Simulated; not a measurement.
# Molecular dynamics, with input and output: SnNH4 (part 1 of 4)

SnNH4, multiplicity 2, computed with UHF/def2-SVP.

It belongs to a series of runs on one base structure; here: dynamics from the last frame of an earlier run.

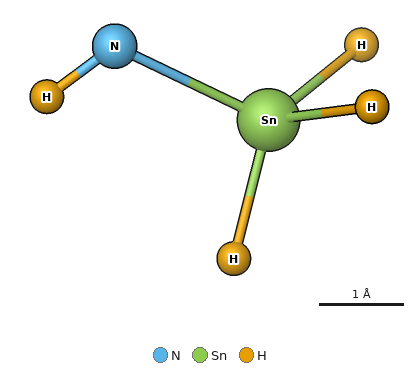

The starting structure (ball-and-stick view, seen at a tilt). Sticks mark near contacts. Bond lengths as drawn: H–N 1.03 Å, H–Sn 1.71 to 1.90 Å and N–Sn 2.15 Å.

### Input file
```yaml
crystal:
  periodic: [false, false, false]
  atoms:
    - { symbol: "N", position_ang: [-0.878756, -1.349711, 0.291811] }
    - { symbol: Sn, position_ang: [0.13501, 0.507174, -0.111175] }
    - { symbol: H, position_ang: [-0.921096, -1.952031, -0.539499] }
    - { symbol: H, position_ang: [-0.722054, 2.175742, 0.176547] }
    - { symbol: H, position_ang: [1.109218, 0.057199, -1.438697] }
    - { symbol: H, position_ang: [1.321263, 0.808819, 1.226438] }
magnetization:
  spin_polarized: true
  initial_magnetization: 1
basis:
  gaussian: { orbitals: def2-SVP }
hamiltonian:
  xc: hf
md:
  timestep: 0.25
  n_steps: 150
  ensemble: nvt_nose_hoover
  temperature: 700.0
  initial_velocities: maxwell_boltzmann
  seed: 324535
  nose_hoover: { tau: 100.0, chain_length: 1 }
```

Machine: 1 thread of Arm Neoverse V1, 24 GiB of memory available, shared host.

Launch command:
```bash
dft run input.yaml --threads 1 --pin off --max-ram 2048MiB --backend cpu --events-out ev --progress --plain --runs-dir out
```

### Output
```
Engine: dft, aarch64-unknown-linux-gnu
Functional definition: HF
  exchange = exact_x
  correlation = 0
747 factors; integrals over basis functions are off by at most 2.9e-4 eV
mean field evaluation 1: about -7342.4460 eV, gradient 2.1e1 eV
mean field evaluation 2: about -7342.4490 eV, gradient 2.1e1 eV
mean field evaluation 4: about -7346.0537 eV, gradient 2.7e0 eV
mean field evaluation 8: about -7346.2016 eV, gradient 1.6e-1 eV
mean field evaluation 16: about -7345.6924 eV, gradient 1.8e0 eV
mean field evaluation 32: about -7345.0975 eV, gradient 5.8e-2 eV
mean field evaluation 64: about -7343.3454 eV, gradient 1.7e1 eV
mean field -7346.20440178 eV, -269.9680323293 hartree, gradient 3.3e-5 eV, S^2 0.771618; 0 other end points of the search recorded, 0 dependent functions left out
the calculation of the forces begins
reference -7346.20440178 eV, -269.9680323293 hartree; 17, 16 occupied and 43, 44 virtual orbitals, 747 factors
md step     0: t =     0.00 fs  T =   700.0 K  F+E_penalty+E_count = -7346.20440178 eV  E_kin = 0.361928 eV  conserved = -7345.84247379 eV  (123 SCF iters)
these checks for a lower state are left out or cut short: starts, cluster_reference, orbital_swaps, neighbouring_geometries, increment
747 factors; integrals over basis functions are off by at most 3.0e-4 eV
mean field -7346.20415059 eV, -269.9680230980 hartree, gradient 4.0e-5 eV, S^2 0.771683; 0 other end points of the search recorded, 0 dependent functions left out
the calculation of the forces begins
reference -7346.20415059 eV, -269.9680230980 hartree; 17, 16 occupied and 43, 44 virtual orbitals, 747 factors
md step     1: t =     0.25 fs  T =   699.5 K  F+E_penalty+E_count = -7346.20415059 eV  E_kin = 0.361679 eV  conserved = -7345.84247152 eV  (41 SCF iters)
[... from here on the SCF iterations and repeated set-up lines of each step are left out, up to the last step ...]
md step     2: t =     0.50 fs  T =   705.4 K  F+E_penalty+E_count = -7346.20719101 eV  E_kin = 0.364718 eV  conserved = -7345.84247335 eV  (40 SCF iters)
md step     3: t =     0.75 fs  T =   717.6 K  F+E_penalty+E_count = -7346.21350490 eV  E_kin = 0.371026 eV  conserved = -7345.84247894 eV  (41 SCF iters)
md step     4: t =     1.00 fs  T =   736.0 K  F+E_penalty+E_count = -7346.22301366 eV  E_kin = 0.380525 eV  conserved = -7345.84248804 eV  (38 SCF iters)
md step     5: t =     1.25 fs  T =   760.2 K  F+E_penalty+E_count = -7346.23558029 eV  E_kin = 0.393079 eV  conserved = -7345.84250085 eV  (38 SCF iters)
md step     6: t =     1.50 fs  T =   790.1 K  F+E_penalty+E_count = -7346.25101081 eV  E_kin = 0.408492 eV  conserved = -7345.84251694 eV  (38 SCF iters)
md step     7: t =     1.75 fs  T =   824.9 K  F+E_penalty+E_count = -7346.26905876 eV  E_kin = 0.426520 eV  conserved = -7345.84253601 eV  (38 SCF iters)
md step     8: t =     2.00 fs  T =   864.3 K  F+E_penalty+E_count = -7346.28943015 eV  E_kin = 0.446867 eV  conserved = -7345.84255765 eV  (37 SCF iters)
md step     9: t =     2.25 fs  T =   907.5 K  F+E_penalty+E_count = -7346.31179011 eV  E_kin = 0.469199 eV  conserved = -7345.84258139 eV  (38 SCF iters)
md step    10: t =     2.50 fs  T =   953.8 K  F+E_penalty+E_count = -7346.33577086 eV  E_kin = 0.493148 eV  conserved = -7345.84260669 eV  (38 SCF iters)
md step    11: t =     2.75 fs  T =  1002.5 K  F+E_penalty+E_count = -7346.36098073 eV  E_kin = 0.518323 eV  conserved = -7345.84263277 eV  (39 SCF iters)
md step    12: t =     3.00 fs  T =  1052.8 K  F+E_penalty+E_count = -7346.38701495 eV  E_kin = 0.544319 eV  conserved = -7345.84265940 eV  (38 SCF iters)
md step    13: t =     3.25 fs  T =  1103.8 K  F+E_penalty+E_count = -7346.41346477 eV  E_kin = 0.570726 eV  conserved = -7345.84268567 eV  (38 SCF iters)
md step    14: t =     3.50 fs  T =  1154.9 K  F+E_penalty+E_count = -7346.43992883 eV  E_kin = 0.597144 eV  conserved = -7345.84271104 eV  (39 SCF iters)
md step    15: t =     3.75 fs  T =  1205.3 K  F+E_penalty+E_count = -7346.46602220 eV  E_kin = 0.623186 eV  conserved = -7345.84273507 eV  (38 SCF iters)
md step    16: t =     4.00 fs  T =  1254.2 K  F+E_penalty+E_count = -7346.49138451 eV  E_kin = 0.648492 eV  conserved = -7345.84275739 eV  (37 SCF iters)
md step    17: t =     4.25 fs  T =  1301.1 K  F+E_penalty+E_count = -7346.51568604 eV  E_kin = 0.672731 eV  conserved = -7345.84277780 eV  (38 SCF iters)
md step    18: t =     4.50 fs  T =  1345.4 K  F+E_penalty+E_count = -7346.53863157 eV  E_kin = 0.695608 eV  conserved = -7345.84279612 eV  (38 SCF iters)
md step    19: t =     4.75 fs  T =  1386.5 K  F+E_penalty+E_count = -7346.55996233 eV  E_kin = 0.716862 eV  conserved = -7345.84281252 eV  (38 SCF iters)
md step    20: t =     5.00 fs  T =  1424.0 K  F+E_penalty+E_count = -7346.57945540 eV  E_kin = 0.736270 eV  conserved = -7345.84282683 eV  (38 SCF iters)
md step    21: t =     5.25 fs  T =  1457.6 K  F+E_penalty+E_count = -7346.59692350 eV  E_kin = 0.753643 eV  conserved = -7345.84283950 eV  (38 SCF iters)
md step    22: t =     5.50 fs  T =  1487.0 K  F+E_penalty+E_count = -7346.61221286 eV  E_kin = 0.768827 eV  conserved = -7345.84285028 eV  (37 SCF iters)
md step    23: t =     5.75 fs  T =  1511.9 K  F+E_penalty+E_count = -7346.62520453 eV  E_kin = 0.781703 eV  conserved = -7345.84285893 eV  (38 SCF iters)
md step    24: t =     6.00 fs  T =  1532.2 K  F+E_penalty+E_count = -7346.63581760 eV  E_kin = 0.792190 eV  conserved = -7345.84286493 eV  (38 SCF iters)
md step    25: t =     6.25 fs  T =  1547.8 K  F+E_penalty+E_count = -7346.64401679 eV  E_kin = 0.800253 eV  conserved = -7345.84286754 eV  (37 SCF iters)
md step    26: t =     6.50 fs  T =  1558.7 K  F+E_penalty+E_count = -7346.64982381 eV  E_kin = 0.805915 eV  conserved = -7345.84286537 eV  (38 SCF iters)
md step    27: t =     6.75 fs  T =  1565.2 K  F+E_penalty+E_count = -7346.65333364 eV  E_kin = 0.809273 eV  conserved = -7345.84285718 eV  (37 SCF iters)
md step    28: t =     7.00 fs  T =  1567.6 K  F+E_penalty+E_count = -7346.65473200 eV  E_kin = 0.810514 eV  conserved = -7345.84284195 eV  (37 SCF iters)
md step    29: t =     7.25 fs  T =  1566.5 K  F+E_penalty+E_count = -7346.65431110 eV  E_kin = 0.809931 eV  conserved = -7345.84281863 eV  (38 SCF iters)
md step    30: t =     7.50 fs  T =  1562.6 K  F+E_penalty+E_count = -7346.65248155 eV  E_kin = 0.807935 eV  conserved = -7345.84278721 eV  (38 SCF iters)
md step    31: t =     7.75 fs  T =  1557.0 K  F+E_penalty+E_count = -7346.64977221 eV  E_kin = 0.805056 eV  conserved = -7345.84274795 eV  (37 SCF iters)
md step    32: t =     8.00 fs  T =  1551.0 K  F+E_penalty+E_count = -7346.64681858 eV  E_kin = 0.801926 eV  conserved = -7345.84270324 eV  (37 SCF iters)
md step    33: t =     8.25 fs  T =  1545.8 K  F+E_penalty+E_count = -7346.64433089 eV  E_kin = 0.799253 eV  conserved = -7345.84265605 eV  (38 SCF iters)
md step    34: t =     8.50 fs  T =  1543.0 K  F+E_penalty+E_count = -7346.64304674 eV  E_kin = 0.797771 eV  conserved = -7345.84261049 eV  (38 SCF iters)
md step    35: t =     8.75 fs  T =  1543.7 K  F+E_penalty+E_count = -7346.64366798 eV  E_kin = 0.798176 eV  conserved = -7345.84257112 eV  (37 SCF iters)
md step    36: t =     9.00 fs  T =  1549.3 K  F+E_penalty+E_count = -7346.64679014 eV  E_kin = 0.801057 eV  conserved = -7345.84254309 eV  (37 SCF iters)
md step    37: t =     9.25 fs  T =  1560.5 K  F+E_penalty+E_count = -7346.65283024 eV  E_kin = 0.806828 eV  conserved = -7345.84253028 eV  (37 SCF iters)
md step    38: t =     9.50 fs  T =  1577.6 K  F+E_penalty+E_count = -7346.66196739 eV  E_kin = 0.815664 eV  conserved = -7345.84253532 eV  (37 SCF iters)
md step    39: t =     9.75 fs  T =  1600.4 K  F+E_penalty+E_count = -7346.67410340 eV  E_kin = 0.827462 eV  conserved = -7345.84255916 eV  (37 SCF iters)
md step    40: t =    10.00 fs  T =  1628.2 K  F+E_penalty+E_count = -7346.68885091 eV  E_kin = 0.841836 eV  conserved = -7345.84260050 eV  (37 SCF iters)
md step    41: t =    10.25 fs  T =  1659.7 K  F+E_penalty+E_count = -7346.70555288 eV  E_kin = 0.858130 eV  conserved = -7345.84265616 eV  (36 SCF iters)
md step    42: t =    10.50 fs  T =  1693.2 K  F+E_penalty+E_count = -7346.72333099 eV  E_kin = 0.875469 eV  conserved = -7345.84272175 eV  (37 SCF iters)
md step    43: t =    10.75 fs  T =  1726.8 K  F+E_penalty+E_count = -7346.74115503 eV  E_kin = 0.892826 eV  conserved = -7345.84279119 eV  (36 SCF iters)
md step    44: t =    11.00 fs  T =  1758.3 K  F+E_penalty+E_count = -7346.75792812 eV  E_kin = 0.909110 eV  conserved = -7345.84285910 eV  (36 SCF iters)
md step    45: t =    11.25 fs  T =  1785.6 K  F+E_penalty+E_count = -7346.77257128 eV  E_kin = 0.923246 eV  conserved = -7345.84292033 eV  (36 SCF iters)
md step    46: t =    11.50 fs  T =  1806.9 K  F+E_penalty+E_count = -7346.78410184 eV  E_kin = 0.934256 eV  conserved = -7345.84297056 eV  (36 SCF iters)
md step    47: t =    11.75 fs  T =  1820.6 K  F+E_penalty+E_count = -7346.79169771 eV  E_kin = 0.941322 eV  conserved = -7345.84300740 eV  (37 SCF iters)
md step    48: t =    12.00 fs  T =  1825.4 K  F+E_penalty+E_count = -7346.79474035 eV  E_kin = 0.943829 eV  conserved = -7345.84302917 eV  (36 SCF iters)
md step    49: t =    12.25 fs  T =  1820.7 K  F+E_penalty+E_count = -7346.79283938 eV  E_kin = 0.941388 eV  conserved = -7345.84303564 eV  (36 SCF iters)
md step    50: t =    12.50 fs  T =  1806.1 K  F+E_penalty+E_count = -7346.78583731 eV  E_kin = 0.933845 eV  conserved = -7345.84302792 eV  (36 SCF iters)
md step    51: t =    12.75 fs  T =  1781.8 K  F+E_penalty+E_count = -7346.77379724 eV  E_kin = 0.921264 eV  conserved = -7345.84300741 eV  (36 SCF iters)
md step    52: t =    13.00 fs  T =  1748.2 K  F+E_penalty+E_count = -7346.75698000 eV  E_kin = 0.903907 eV  conserved = -7345.84297639 eV  (36 SCF iters)
md step    53: t =    13.25 fs  T =  1706.3 K  F+E_penalty+E_count = -7346.73581172 eV  E_kin = 0.882204 eV  conserved = -7345.84293732 eV  (36 SCF iters)
md step    54: t =    13.50 fs  T =  1656.9 K  F+E_penalty+E_count = -7346.71084766 eV  E_kin = 0.856709 eV  conserved = -7345.84289289 eV  (36 SCF iters)
md step    55: t =    13.75 fs  T =  1601.6 K  F+E_penalty+E_count = -7346.68273357 eV  E_kin = 0.828071 eV  conserved = -7345.84284513 eV  (36 SCF iters)
md step    56: t =    14.00 fs  T =  1541.5 K  F+E_penalty+E_count = -7346.65217001 eV  E_kin = 0.796992 eV  conserved = -7345.84279653 eV  (36 SCF iters)
md step    57: t =    14.25 fs  T =  1478.0 K  F+E_penalty+E_count = -7346.61987738 eV  E_kin = 0.764193 eV  conserved = -7345.84274919 eV  (36 SCF iters)
md step    58: t =    14.50 fs  T =  1412.6 K  F+E_penalty+E_count = -7346.58656549 eV  E_kin = 0.730385 eV  conserved = -7345.84270450 eV  (36 SCF iters)
md step    59: t =    14.75 fs  T =  1346.6 K  F+E_penalty+E_count = -7346.55290874 eV  E_kin = 0.696244 eV  conserved = -7345.84266359 eV  (36 SCF iters)
md step    60: t =    15.00 fs  T =  1281.1 K  F+E_penalty+E_count = -7346.51952622 eV  E_kin = 0.662390 eV  conserved = -7345.84262752 eV  (36 SCF iters)
md step    61: t =    15.25 fs  T =  1217.3 K  F+E_penalty+E_count = -7346.48696674 eV  E_kin = 0.629372 eV  conserved = -7345.84259684 eV  (37 SCF iters)
md step    62: t =    15.50 fs  T =  1155.9 K  F+E_penalty+E_count = -7346.45570003 eV  E_kin = 0.597659 eV  conserved = -7345.84257177 eV  (36 SCF iters)
md step    63: t =    15.75 fs  T =  1097.9 K  F+E_penalty+E_count = -7346.42611260 eV  E_kin = 0.567640 eV  conserved = -7345.84255213 eV  (127 SCF iters)
md step    64: t =    16.00 fs  T =  1043.7 K  F+E_penalty+E_count = -7346.39850864 eV  E_kin = 0.539617 eV  conserved = -7345.84253781 eV  (38 SCF iters)
md step    65: t =    16.25 fs  T =   993.8 K  F+E_penalty+E_count = -7346.37311345 eV  E_kin = 0.513816 eV  conserved = -7345.84252826 eV  (39 SCF iters)
md step    66: t =    16.50 fs  T =   948.5 K  F+E_penalty+E_count = -7346.35008035 eV  E_kin = 0.490389 eV  conserved = -7345.84252274 eV  (39 SCF iters)
md step    67: t =    16.75 fs  T =   907.9 K  F+E_penalty+E_count = -7346.32949947 eV  E_kin = 0.469427 eV  conserved = -7345.84252101 eV  (39 SCF iters)
md step    68: t =    17.00 fs  T =   872.2 K  F+E_penalty+E_count = -7346.31140549 eV  E_kin = 0.450963 eV  conserved = -7345.84252228 eV  (40 SCF iters)
md step    69: t =    17.25 fs  T =   841.3 K  F+E_penalty+E_count = -7346.29578718 eV  E_kin = 0.434984 eV  conserved = -7345.84252611 eV  (40 SCF iters)
md step    70: t =    17.50 fs  T =   815.1 K  F+E_penalty+E_count = -7346.28259485 eV  E_kin = 0.421440 eV  conserved = -7345.84253201 eV  (40 SCF iters)
md step    71: t =    17.75 fs  T =   793.5 K  F+E_penalty+E_count = -7346.27174734 eV  E_kin = 0.410248 eV  conserved = -7345.84253959 eV  (41 SCF iters)
md step    72: t =    18.00 fs  T =   776.1 K  F+E_penalty+E_count = -7346.26313774 eV  E_kin = 0.401300 eV  conserved = -7345.84254856 eV  (40 SCF iters)
md step    73: t =    18.25 fs  T =   762.9 K  F+E_penalty+E_count = -7346.25663805 eV  E_kin = 0.394467 eV  conserved = -7345.84255863 eV  (40 SCF iters)
md step    74: t =    18.50 fs  T =   753.5 K  F+E_penalty+E_count = -7346.25210329 eV  E_kin = 0.389602 eV  conserved = -7345.84256959 eV  (40 SCF iters)
md step    75: t =    18.75 fs  T =   747.6 K  F+E_penalty+E_count = -7346.24937504 eV  E_kin = 0.386546 eV  conserved = -7345.84258120 eV  (40 SCF iters)
md step    76: t =    19.00 fs  T =   744.9 K  F+E_penalty+E_count = -7346.24828510 eV  E_kin = 0.385129 eV  conserved = -7345.84259320 eV  (39 SCF iters)
md step    77: t =    19.25 fs  T =   745.0 K  F+E_penalty+E_count = -7346.24865925 eV  E_kin = 0.385177 eV  conserved = -7345.84260534 eV  (39 SCF iters)
md step    78: t =    19.50 fs  T =   747.5 K  F+E_penalty+E_count = -7346.25032144 eV  E_kin = 0.386511 eV  conserved = -7345.84261732 eV  (40 SCF iters)
md step    79: t =    19.75 fs  T =   752.3 K  F+E_penalty+E_count = -7346.25309811 eV  E_kin = 0.388959 eV  conserved = -7345.84262882 eV  (39 SCF iters)
md step    80: t =    20.00 fs  T =   758.8 K  F+E_penalty+E_count = -7346.25682292 eV  E_kin = 0.392353 eV  conserved = -7345.84263969 eV  (38 SCF iters)
md step    81: t =    20.25 fs  T =   766.9 K  F+E_penalty+E_count = -7346.26134044 eV  E_kin = 0.396537 eV  conserved = -7345.84264958 eV  (38 SCF iters)
md step    82: t =    20.50 fs  T =   776.3 K  F+E_penalty+E_count = -7346.26651006 eV  E_kin = 0.401370 eV  conserved = -7345.84265853 eV  (38 SCF iters)
md step    83: t =    20.75 fs  T =   786.6 K  F+E_penalty+E_count = -7346.27220722 eV  E_kin = 0.406727 eV  conserved = -7345.84266642 eV  (38 SCF iters)
md step    84: t =    21.00 fs  T =   797.8 K  F+E_penalty+E_count = -7346.27832369 eV  E_kin = 0.412499 eV  conserved = -7345.84267352 eV  (38 SCF iters)
md step    85: t =    21.25 fs  T =   809.6 K  F+E_penalty+E_count = -7346.28476462 eV  E_kin = 0.418589 eV  conserved = -7345.84268025 eV  (38 SCF iters)
md step    86: t =    21.50 fs  T =   821.8 K  F+E_penalty+E_count = -7346.29144280 eV  E_kin = 0.424911 eV  conserved = -7345.84268713 eV  (38 SCF iters)
md step    87: t =    21.75 fs  T =   834.3 K  F+E_penalty+E_count = -7346.29827068 eV  E_kin = 0.431376 eV  conserved = -7345.84269511 eV  (37 SCF iters)
md step    88: t =    22.00 fs  T =   846.9 K  F+E_penalty+E_count = -7346.30514893 eV  E_kin = 0.437883 eV  conserved = -7345.84270472 eV  (37 SCF iters)
md step    89: t =    22.25 fs  T =   859.3 K  F+E_penalty+E_count = -7346.31195538 eV  E_kin = 0.444308 eV  conserved = -7345.84271687 eV  (37 SCF iters)
md step    90: t =    22.50 fs  T =   871.3 K  F+E_penalty+E_count = -7346.31853279 eV  E_kin = 0.450496 eV  conserved = -7345.84273208 eV  (38 SCF iters)
md step    91: t =    22.75 fs  T =   882.4 K  F+E_penalty+E_count = -7346.32467980 eV  E_kin = 0.456242 eV  conserved = -7345.84275097 eV  (37 SCF iters)
md step    92: t =    23.00 fs  T =   892.2 K  F+E_penalty+E_count = -7346.33014542 eV  E_kin = 0.461298 eV  conserved = -7345.84277360 eV  (37 SCF iters)
md step    93: t =    23.25 fs  T =   900.1 K  F+E_penalty+E_count = -7346.33463009 eV  E_kin = 0.465364 eV  conserved = -7345.84279923 eV  (37 SCF iters)
md step    94: t =    23.50 fs  T =   905.4 K  F+E_penalty+E_count = -7346.33779565 eV  E_kin = 0.468105 eV  conserved = -7345.84282662 eV  (37 SCF iters)
md step    95: t =    23.75 fs  T =   907.4 K  F+E_penalty+E_count = -7346.33928433 eV  E_kin = 0.469165 eV  conserved = -7345.84285390 eV  (36 SCF iters)
md step    96: t =    24.00 fs  T =   905.5 K  F+E_penalty+E_count = -7346.33874749 eV  E_kin = 0.468201 eV  conserved = -7345.84287857 eV  (36 SCF iters)
```

Cost: the run behind this (6 atoms in its input) took 3.1 min (wall time) on one thread of Arm Neoverse V1. The machine was shared with other jobs. The program was a development build.
